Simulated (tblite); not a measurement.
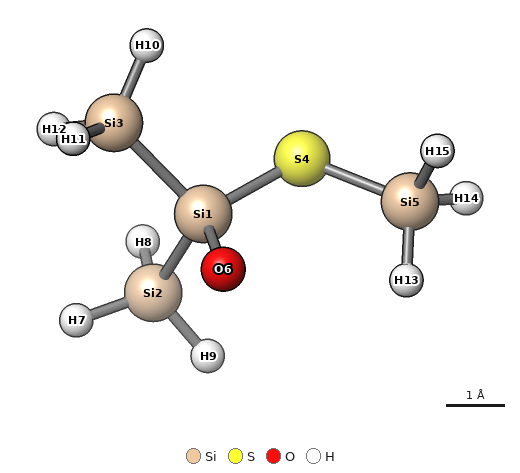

Fig. 1: The structure as given in the input (ball-and-stick view, seen at a tilt; atoms are numbered from 1 in the order of the input). Bond lengths as drawn: H–Si 1.45 to 1.49 Å, O–Si 1.74 Å, Si–Si 2.25 to 2.26 Å and S–Si 2.10 to 2.13 Å.

Si₄H₉SO: geometry relaxation

- system: Si₄H₉SO, multiplicity 2
- method: GFN2-xTB geometry optimisation, gas phase (tblite 0.8.0)

Log
```
step      E/eV     max force
  0    -512.57358    8.232
  1    -513.69400    1.240
  2    -513.71411    1.561
  3    -513.73958    0.685
  4    -513.76136    0.318
  5    -513.77170    0.373
  6    -513.78205    0.327
  7    -513.78948    0.327
  8    -513.79766    0.234
  9    -513.80419    0.227
 10    -513.80889    0.168
 11    -513.81218    0.150
 12    -513.81440    0.145
 13    -513.81635    0.124
 14    -513.81855    0.122
 15    -513.82089    0.135
 16    -513.82330    0.191
 17    -513.82544    0.196
 18    -513.82723    0.137
 19    -513.82854    0.088
 20    -513.82955    0.083
 21    -513.83063    0.109
 22    -513.83197    0.123
 23    -513.83371    0.145
 24    -513.83563    0.132
 25    -513.83701    0.094
 26    -513.83772    0.064
 27    -513.83821    0.055
 28    -513.83873    0.056
 29    -513.83930    0.060
 30    -513.83987    0.060
 31    -513.84037    0.045
 32    -513.84075    0.050
 33    -513.84101    0.041
 34    -513.84122    0.038
 35    -513.84145    0.043
 36    -513.84178    0.060
 37    -513.84218    0.060
 38    -513.84252    0.045
 39    -513.84273    0.033
 40    -513.84289    0.033
 41    -513.84309    0.045
 42    -513.84333    0.056
 43    -513.84354    0.050
 44    -513.84370    0.038
 45    -513.84388    0.041
 46    -513.84414    0.054
 47    -513.84444    0.057
 48    -513.84471    0.048
 49    -513.84492    0.052
 50    -513.84519    0.071
 51    -513.84567    0.098
 52    -513.84641    0.109
 53    -513.84710    0.076
 54    -513.84744    0.030
 55    -513.84754    0.021
 56    -513.84760    0.025
 57    -513.84770    0.032
 58    -513.84788    0.038
 59    -513.84814    0.046
 60    -513.84838    0.048
 61    -513.84855    0.036
 62    -513.84867    0.028
 63    -513.84882    0.031
 64    -513.84907    0.045
 65    -513.84952    0.065
 66    -513.85011    0.071
 67    -513.85061    0.047
 68    -513.85087    0.038
 69    -513.85103    0.041
 70    -513.85125    0.046
 71    -513.85166    0.062
 72    -513.85267    0.111
 73    -513.85348    0.068
 74    -513.85390    0.055
 75    -513.85420    0.043
 76    -513.85463    0.081
 77    -513.85528    0.101
 78    -513.85710    0.104
 79    -513.85813    0.089
 80    -513.85886    0.076
 81    -513.85916    0.038
 82    -513.85950    0.057
 83    -513.85981    0.059
 84    -513.86021    0.041
 85    -513.86051    0.049
 86    -513.86086    0.046
 87    -513.86110    0.036
 88    -513.86124    0.040
 89    -513.86128    0.036
 90    -513.86144    0.025
 91    -513.86156    0.019
 92    -513.86170    0.026
 93    -513.86177    0.027
 94    -513.86185    0.022
 95    -513.86190    0.019
 96    -513.86198    0.022
 97    -513.86206    0.027
 98    -513.86219    0.031
 99    -513.86233    0.030
100    -513.86247    0.029
101    -513.86261    0.034
102    -513.86277    0.028
103    -513.86289    0.029
104    -513.86301    0.028
105    -513.86316    0.034
106    -513.86328    0.042
107    -513.86341    0.033
108    -513.86350    0.019
109    -513.86357    0.021
110    -513.86362    0.019
111    -513.86367    0.019
112    -513.86371    0.014
113    -513.86376    0.012
114    -513.86380    0.013
115    -513.86384    0.017
116    -513.86388    0.015
117    -513.86391    0.013
118    -513.86394    0.013
119    -513.86397    0.017
120    -513.86400    0.019
121    -513.86403    0.014
122    -513.86406    0.012
123    -513.86409    0.014
124    -513.86413    0.017
125    -513.86416    0.020
126    -513.86420    0.024
127    -513.86425    0.024
128    -513.86432    0.021
129    -513.86439    0.022
130    -513.86445    0.026
131    -513.86451    0.024
132    -513.86458    0.024
133    -513.86465    0.020
134    -513.86472    0.021
135    -513.86480    0.028
136    -513.86488    0.036
137    -513.86500    0.037
138    -513.86515    0.030
139    -513.86527    0.031
140    -513.86537    0.024
141    -513.86546    0.030
142    -513.86559    0.029
143    -513.86570    0.034
144    -513.86582    0.038
145    -513.86594    0.033
146    -513.86614    0.025
147    -513.86624    0.024
148    -513.86635    0.039
149    -513.86642    0.038
150    -513.86653    0.035
151    -513.86665    0.027
152    -513.86677    0.025
153    -513.86686    0.025
154    -513.86695    0.026
155    -513.86707    0.026
156    -513.86725    0.035
157    -513.86754    0.052
158    -513.86793    0.063
159    -513.86831    0.099
160    -513.86867    0.100
161    -513.86915    0.059
162    -513.86965    0.054
163    -513.87016    0.068
164    -513.87065    0.060
165    -513.87090    0.048
166    -513.87103    0.043
167    -513.87120    0.025
168    -513.87134    0.029
169    -513.87147    0.024
170    -513.87157    0.020
171    -513.87161    0.023
172    -513.87167    0.022
173    -513.87173    0.021
174    -513.87179    0.019
175    -513.87183    0.019
176    -513.87186    0.015
177    -513.87188    0.013
178    -513.87191    0.014
179    -513.87194    0.015
180    -513.87197    0.016
181    -513.87202    0.018
182    -513.87207    0.022
183    -513.87212    0.021
184    -513.87218    0.018
185    -513.87221    0.013
186    -513.87220    0.025
187    -513.87225    0.011
188    -513.87226    0.009
189    -513.87229    0.006
```

Trajectory as extended XYZ (Å, eV, eV/Å), 7 of the 28 frames kept, from step=0 to step=189
```
15
Properties=species:S:1:pos:R:3:forces:R:3 step=0 energy=-512.57358
Si   -0.3899    0.1742    0.4006    1.5550  -0.6410   8.0580
Si   -1.7266   -1.5588   -0.1800   -0.4400  -0.8060  -0.8030
Si   -1.5102    2.0706   -0.0530   -1.1800   1.0070  -0.1400
S     1.3428    0.1367   -0.7840    1.0950  -0.0610  -1.1340
Si    3.1098   -0.5433    0.2004    0.5610   0.0460   0.4250
O    -0.0375    0.0475    2.0958   -1.2720   0.4240  -6.2750
H    -3.0557   -1.4347    0.3970   -0.0110   0.0200   0.1490
H    -1.8997   -1.4099   -1.6488    0.0290  -0.1920   0.2600
H    -1.0692   -2.8197    0.1706   -0.1290   0.0600  -0.0670
H    -0.6958    3.0207   -0.7886    0.0870   0.1600  -0.0600
H    -2.0612    2.6831    1.1736    0.2370  -0.1510  -0.2880
H    -2.6917    1.6791   -0.8708    0.2450   0.0970   0.1160
H     2.8539   -1.3784    1.3520   -0.2880  -0.0630   0.0440
H     3.9028   -1.3056   -0.7638   -0.2650   0.0830  -0.1530
H     3.8986    0.6187    0.6199   -0.2240   0.0170  -0.1320
15
Properties=species:S:1:pos:R:3:forces:R:3 step=28 energy=-513.83873
Si   -0.3204    0.1644    0.6175    0.0380  -0.0190   0.0280
Si   -1.6707   -1.5907   -0.2203   -0.0500  -0.0190   0.0190
Si   -1.4955    2.0913   -0.0501    0.0090   0.0350  -0.0160
S     1.3155    0.0404   -0.8759    0.0200  -0.0170  -0.0100
Si    3.0481   -0.5239    0.2283   -0.0350  -0.0010  -0.0050
O     0.1583    0.0528    2.0548    0.0080  -0.0010   0.0020
H    -2.9657   -1.4087    0.4429    0.0300  -0.0320  -0.0080
H    -1.8346   -1.4581   -1.6656   -0.0070   0.0050  -0.0300
H    -1.1219   -2.9110    0.0851   -0.0010   0.0390   0.0210
H    -0.6641    3.0504   -0.7757   -0.0080  -0.0140   0.0230
H    -2.0166    2.7225    1.1608    0.0090  -0.0180  -0.0230
H    -2.6223    1.6655   -0.8884   -0.0130   0.0220   0.0040
H     2.6427   -1.3500    1.3511    0.0000   0.0160  -0.0390
H     3.8019   -1.2720   -0.7718    0.0120   0.0230   0.0420
H     3.7157    0.7074    0.6282   -0.0130  -0.0180  -0.0070
15
Properties=species:S:1:pos:R:3:forces:R:3 step=63 energy=-513.84882
Si   -0.3195    0.1518    0.5561    0.0020  -0.0290  -0.0020
Si   -1.6949   -1.6229   -0.2042    0.0100   0.0080   0.0130
Si   -1.4370    2.1230   -0.0668   -0.0110   0.0030  -0.0040
S     1.2809   -0.0891   -0.9640    0.0000   0.0000   0.0020
Si    2.9923   -0.5095    0.2310    0.0210   0.0070  -0.0030
O     0.1981    0.0599    1.9816    0.0040  -0.0020   0.0120
H    -2.9590   -1.4836    0.5175   -0.0270   0.0130   0.0080
H    -1.9195   -1.5354   -1.6448   -0.0100   0.0190  -0.0140
H    -1.0844   -2.9085    0.1185    0.0150  -0.0170   0.0090
H    -0.5625    3.0944   -0.7220   -0.0150  -0.0200   0.0120
H    -1.9512    2.6898    1.1780    0.0040   0.0050  -0.0270
H    -2.5747    1.7923   -0.9326    0.0210   0.0070   0.0010
H     2.6064   -1.4183    1.2937   -0.0020   0.0050  -0.0160
H     3.8976   -1.1346   -0.7236   -0.0030   0.0040  -0.0090
H     3.4978    0.7708    0.7026   -0.0070  -0.0010   0.0180
15
Properties=species:S:1:pos:R:3:forces:R:3 step=98 energy=-513.86219
Si   -0.3291    0.0628    0.5728    0.0060  -0.0110   0.0070
Si   -1.8203   -1.6414   -0.0930    0.0020   0.0190   0.0000
Si   -1.3102    2.0822   -0.1513    0.0030  -0.0080  -0.0070
S     1.2419   -0.1814   -0.9773    0.0000  -0.0160   0.0040
Si    2.9873   -0.4340    0.2144   -0.0110   0.0280   0.0000
O     0.2167    0.0042    1.9900    0.0060   0.0000  -0.0140
H    -3.0141   -1.4836    0.7387    0.0090   0.0020  -0.0020
H    -2.1806   -1.4976   -1.5033   -0.0010   0.0020   0.0000
H    -1.2271   -2.9568    0.1334   -0.0060  -0.0010   0.0030
H    -0.3065    3.0158   -0.6561   -0.0110   0.0080   0.0080
H    -1.9708    2.6572    1.0175   -0.0100  -0.0030  -0.0050
H    -2.3093    1.8023   -1.1860   -0.0040   0.0070   0.0010
H     2.8225   -1.6579    0.9781   -0.0010  -0.0190   0.0160
H     4.0316   -0.5462   -0.7925    0.0160  -0.0040  -0.0140
H     3.1384    0.7545    1.0355    0.0040  -0.0040   0.0020
15
Properties=species:S:1:pos:R:3:forces:R:3 step=126 energy=-513.86420
Si   -0.3025    0.0641    0.5649    0.0030  -0.0070   0.0150
Si   -1.8275   -1.6165   -0.0893   -0.0070   0.0060   0.0160
Si   -1.3251    2.0629   -0.1554    0.0050   0.0230  -0.0070
S     1.2594   -0.2231   -0.9821    0.0100  -0.0050  -0.0040
Si    3.0071   -0.4456    0.2143   -0.0040   0.0110   0.0040
O     0.2536    0.0162    1.9784   -0.0120  -0.0050  -0.0090
H    -3.0095   -1.4215    0.7521    0.0100  -0.0040  -0.0080
H    -2.1942   -1.4633   -1.4969    0.0000  -0.0010  -0.0010
H    -1.2705   -2.9474    0.1369   -0.0010  -0.0010   0.0030
H    -0.3476    3.0493   -0.6103   -0.0020  -0.0030   0.0080
H    -2.0424    2.5881    1.0039   -0.0030  -0.0060   0.0000
H    -2.2890    1.7818   -1.2225    0.0020  -0.0040  -0.0050
H     2.8652   -1.6685    0.9868   -0.0080   0.0020  -0.0050
H     4.0563   -0.5452   -0.7899    0.0010  -0.0040  -0.0070
H     3.1371    0.7487    1.0301    0.0060   0.0000   0.0010
15
Properties=species:S:1:pos:R:3:forces:R:3 step=154 energy=-513.86695
Si   -0.2829    0.0562    0.5520    0.0220  -0.0070   0.0030
Si   -1.8382   -1.6096   -0.0603   -0.0040   0.0060   0.0190
Si   -1.3208    2.0543   -0.1558   -0.0020   0.0120   0.0030
S     1.2730   -0.1805   -1.0114   -0.0240  -0.0110   0.0000
Si    3.0133   -0.4363    0.1883    0.0040  -0.0040  -0.0040
O     0.2920    0.0000    1.9578   -0.0150   0.0090  -0.0040
H    -3.0154   -1.3640    0.7746    0.0060   0.0000  -0.0030
H    -2.2109   -1.4908   -1.4694    0.0080  -0.0080  -0.0080
H    -1.3186   -2.9481    0.2102    0.0050   0.0080  -0.0120
H    -0.3614    3.1288   -0.4025   -0.0040  -0.0130   0.0130
H    -2.2078    2.4281    0.9451    0.0000   0.0020  -0.0180
H    -2.1169    1.8094   -1.3608    0.0030   0.0050   0.0070
H     2.8149   -1.6304    0.9908    0.0080  -0.0090   0.0070
H     4.0602   -0.6105   -0.8092   -0.0140   0.0060  -0.0010
H     3.1900    0.7736    0.9717    0.0080   0.0050   0.0000
15
Properties=species:S:1:pos:R:3:forces:R:3 step=189 energy=-513.87229
Si   -0.2950    0.0575    0.5818   -0.0020  -0.0020   0.0010
Si   -1.8558   -1.6120   -0.0014   -0.0010   0.0040   0.0050
Si   -1.3050    2.0586   -0.1515   -0.0030   0.0020  -0.0020
S     1.2215   -0.2295   -1.0107   -0.0010  -0.0030  -0.0010
Si    3.0079   -0.4394    0.1275    0.0000   0.0010  -0.0020
O     0.2977    0.0268    1.9808    0.0030  -0.0010   0.0000
H    -3.0452   -1.3408    0.8073    0.0010  -0.0020   0.0020
H    -2.2031   -1.5445   -1.4202    0.0020   0.0000  -0.0040
H    -1.3331   -2.9381    0.3177   -0.0020  -0.0040  -0.0010
H    -0.3929    3.1885    0.0061    0.0000   0.0040   0.0010
H    -2.4775    2.2464    0.7037    0.0020  -0.0010  -0.0010
H    -1.7268    1.9528   -1.5479   -0.0010   0.0020  -0.0010
H     2.8600   -1.6100    0.9749   -0.0010   0.0020   0.0000
H     4.0088   -0.6322   -0.9122    0.0030   0.0000   0.0020
H     3.2091    0.7960    0.8652    0.0000  -0.0020   0.0010
```

This output came from the following input.

The input
```
{"job": {"kind": "relax", "xc": "GFN2-xTB", "basis": "xTB"}, "charge": 0, "multiplicity": 2}
Si    -0.389861     0.174155     0.400582
Si    -1.726580    -1.558763    -0.180038
Si    -1.510153     2.070634    -0.052980
S      1.342840     0.136653    -0.783965
Si     3.109771    -0.543252     0.200406
O     -0.037484     0.047539     2.095847
H     -3.055730    -1.434690     0.397034
H     -1.899746    -1.409899    -1.648788
H     -1.069223    -2.819653     0.170558
H     -0.695822     3.020665    -0.788644
H     -2.061152     2.683108     1.173633
H     -2.691700     1.679139    -0.870762
H      2.853904    -1.378431     1.351951
H      3.902808    -1.305629    -0.763786
H      3.898645     0.618655     0.619876
```

The first line tells a small driver script what to run in tblite; the rest is the geometry in Å.

Launched with:
```bash
OMP_NUM_THREADS=1 python <driver script> task.json out
```

Results in brief

- outcome: converged
- total energy: −513.8723 eV
- hardware: 1 CPU thread, shared host
- wall time: 6.8 s
- peak memory: 0.18 GiB

Hardware used: one thread of Arm Neoverse V2. The machine was shared with other jobs.
